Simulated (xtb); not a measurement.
# GFN2-xTB run of C2H6BCl2N (SMILES CCNB(Cl)Cl)

Aim: a geometry optimisation of C2H6BCl2N. 

The results are computed with xtb 6.7.1 later snapshot.

6 further runs of the same task are left out: 6 set aside as unsound or not needed.

### Step 1. The molecule

C2H6BCl2N: 12 atoms, total charge 0, spin state singlet. As SMILES, `CCNB(Cl)Cl`. Geometry: relaxed at GFN2-xTB. This is one conformer, not always the lowest. The run starts from this shape.

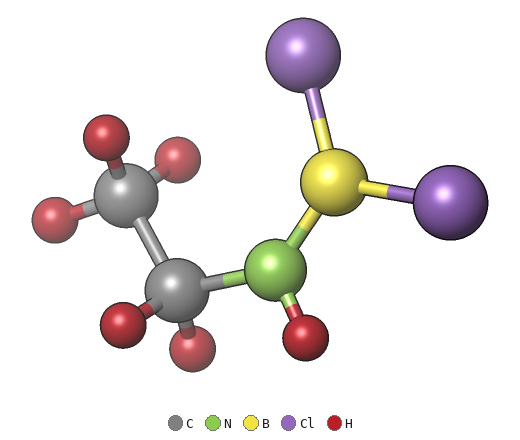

The structure, seen from a chosen angle (carbon grey, nitrogen green, boron yellow, chlorine purple, hydrogen red).

### Step 2. A geometry optimisation at GFN2-xTB

The input, xcontrol:

```
$chrg 0
$spin 0
$end
```

The input, geom.xyz:

```xyz
12

C     -0.124510    -1.130730     0.963630
C      0.743830    -0.625310    -0.174830
N      0.305690     0.630680    -0.779260
B     -0.704980     1.543530    -0.531340
Cl    -0.782570     2.932510    -1.603310
Cl    -1.885390     1.437760     0.729900
H      0.278050    -2.076650     1.317560
H     -1.145430    -1.289080     0.629870
H     -0.134070    -0.425420     1.788620
H      1.769260    -0.481260     0.186800
H      0.771340    -1.379730    -0.970030
H      0.908780     0.863700    -1.557600
```

On the command line:

```
$ xtb geom.xyz --input xcontrol --gfn 2 -o vtight --parallel 1 > out.txt
```

What it wrote:

```text
* xtb version 6.7.1
[...]
          :  # basis functions                  42          :
[...]
          :  # electrons                        36          :
[...]
          :  Hamiltonian                  GFN2-xTB          :
[...]
          :  net charge                          0          :
          :  unpaired electrons                  0          :
[...]
   *** convergence criteria satisfied after 15 iterations ***
[...]
   *** GEOMETRY OPTIMIZATION CONVERGED AFTER 3 ITERATIONS ***
[...]
   *** convergence criteria satisfied after 3 iterations ***
[...]
         ::                     SUMMARY                     ::
         :::::::::::::::::::::::::::::::::::::::::::::::::::::
         :: total energy             -20.694815673050 Eh    ::
         :: gradient norm              0.000094525984 Eh/a0 ::
         :: HOMO-LUMO gap              5.501809450375 eV    ::
         ::.................................................::
         :: SCC energy               -20.857065901361 Eh    ::
         :: -> isotropic ES            0.051526774949 Eh    ::
         :: -> anisotropic ES          0.000140185047 Eh    ::
         :: -> anisotropic XC          0.004004675196 Eh    ::
         :: -> dispersion             -0.008139267421 Eh    ::
         :: repulsion energy           0.162250228311 Eh    ::
         :: add. restraining           0.000000000000 Eh    ::
         :: total charge              -0.000000000000 e     ::
         :::::::::::::::::::::::::::::::::::::::::::::::::::::
[...]
        18        2.0000           -0.4143468             -11.2749 (HOMO)
        19                         -0.2121590              -5.7731 (LUMO)
[...]
     #   Z          covCN         q      C6AA      α(0)
     1   6          3.752    -0.121    22.888     6.822
     2   6          3.730     0.010    20.494     6.462
     3   7          2.643    -0.244    26.370     7.627
     4   5          2.486     0.431    17.235     7.299
     5  17          0.931    -0.286   108.282    15.920
     6  17          0.914    -0.250   107.084    15.831
     7   1          0.925     0.054     2.272     2.357
     8   1          0.925     0.059     2.214     2.327
     9   1          0.925     0.060     2.197     2.318
    10   1          0.924     0.050     2.319     2.381
    11   1          0.924     0.050     2.317     2.380
    12   1          0.860     0.188     1.172     1.696
[...]
     #   Z sym  total        # sym  WBO       # sym  WBO       # sym  WBO
 ---------------------------------------------------------------------------
     1   6      3.991 --     2      1.022     8      0.985     9      0.984
                             7      0.982
     2   6      3.967 --     1      1.022     3      0.986    11      0.969
                            10      0.968
     3   7      3.444 --     4      1.387     2      0.986    12      0.937
     4   5      3.434 --     3      1.387     6      1.025     5      0.979
     5  17      1.091 --     4      0.979
     6  17      1.143 --     4      1.025
     7   1      0.997 --     1      0.982
     8   1      0.997 --     1      0.985
     9   1      0.996 --     1      0.984
    10   1      0.997 --     2      0.968
    11   1      0.997 --     2      0.969
[...]
molecular dipole:
                 x           y           z       tot (Debye)
 q only:        1.092      -1.326       0.004
   full:        1.088      -1.169      -0.118       4.070
molecular quadrupole (traceless):
[...]
          | TOTAL ENERGY              -20.694815673050 Eh   |
          | GRADIENT NORM               0.000094525984 Eh/α |
          | HOMO-LUMO GAP               5.501809450375 eV   |
           -------------------------------------------------
[...]
```

Standard error:

```text
normal termination of xtb
```

It also wrote xtbopt.xyz:

```text
12
 energy: -20.694815673050 gnorm: 0.000094525984 xtb: 6.7.1
C           -0.12456909829348       -1.13074806163443        0.96358439571862
C            0.74382452099873       -0.62537983378289       -0.17490780386732
N            0.30498323046504        0.62998486116814       -0.77981515126554
B           -0.70474340819063        1.54376222173682       -0.53096896525328
Cl          -0.78101018288316        2.93335795273584       -1.60205072716885
Cl          -1.88540923593134        1.43708351510950        0.72981508472827
H            0.27850365034825       -2.07613974486454        1.31834986115617
H           -1.14538613958443       -1.28982836971889        0.62956172405656
H           -0.13465762945640       -0.42469721697649        1.78794402153709
H            1.76899031543743       -0.48049403624120        0.18694576625665
H            0.77208205704167       -1.38004393038122       -0.96967690194368
H            0.90739192004833        0.86314264284937       -1.55877130395471
```

Wall time 0.05 s (1 thread of Arm Neoverse V1, shared host).

Step by step:

```
step  energy from the first frame kept (eV)
   0                                 0.0000
   1                                 0.0000
   2                                 0.0000
```

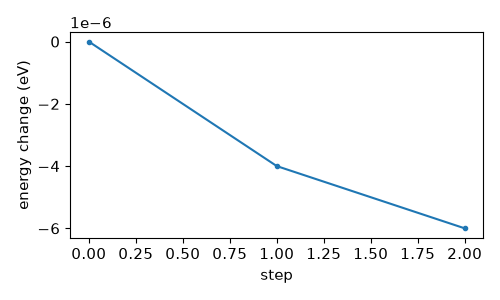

Energy along the run.

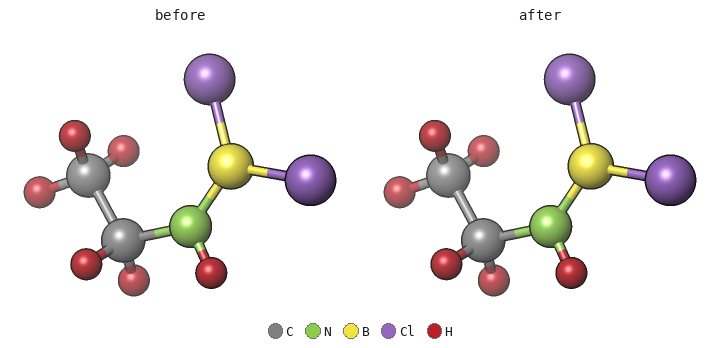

Before and after, at one scale.

After the run. Bond lengths: C1–C2 1.518 Å, C2–N3 1.461 Å, N3–B4 1.384 Å, B4–Cl5 1.756 Å, B4–Cl6 1.731 Å, C1–H7 1.087 Å, C1–H8 1.086 Å, C1–H9 1.085 Å, C2–H10 1.097 Å, C2–H11 1.096 Å, N3–H12 1.012 Å. Some angles: C1–C2–N3 115.1°, C2–N3–B4 135.4°, N3–B4–Cl5 116.4°, N3–B4–Cl6 126.0°, Cl5–B4–Cl6 117.6°, C1–C2–H10 109.3°, C1–C2–H11 109.2°, N3–C2–H10 107.7°, N3–C2–H11 107.4°, C2–C1–H7 108.8°.

### Step 3. Outcome

Level: GFN2-xTB.

| quantity | value |
| --- | --- |
| total energy at the end | -20.69482 Eh |
| dipole moment | 4.07 D |
| HOMO energy | -11.27 eV |
| LUMO energy | -5.77 eV |
| HOMO–LUMO gap | 5.50 eV |
| dispersion energy | -21.37 kJ/mol |
| mean polarisability (D4 model) | 73.4 bohr³ |

In words: At the final geometry: Bond lengths: C1–C2 1.518 Å, C2–N3 1.461 Å, N3–B4 1.384 Å, B4–Cl5 1.756 Å, B4–Cl6 1.731 Å, C1–H7 1.087 Å, C1–H8 1.086 Å, C1–H9 1.085 Å, C2–H10 1.097 Å, C2–H11 1.096 Å, N3–H12 1.012 Å. Some angles: C1–C2–N3 115.1°, C2–N3–B4 135.4°, N3–B4–Cl5 116.4°, N3–B4–Cl6 126.0°, Cl5–B4–Cl6 117.6°, C1–C2–H10 109.3°, C1–C2–H11 109.2°, N3–C2–H10 107.7°, N3–C2–H11 107.4°, C2–C1–H7 108.8°. The optimisation took 3 steps and changed the energy by -0.000 eV. Mulliken charges run from -0.29 on Cl5 to +0.43 on B4.
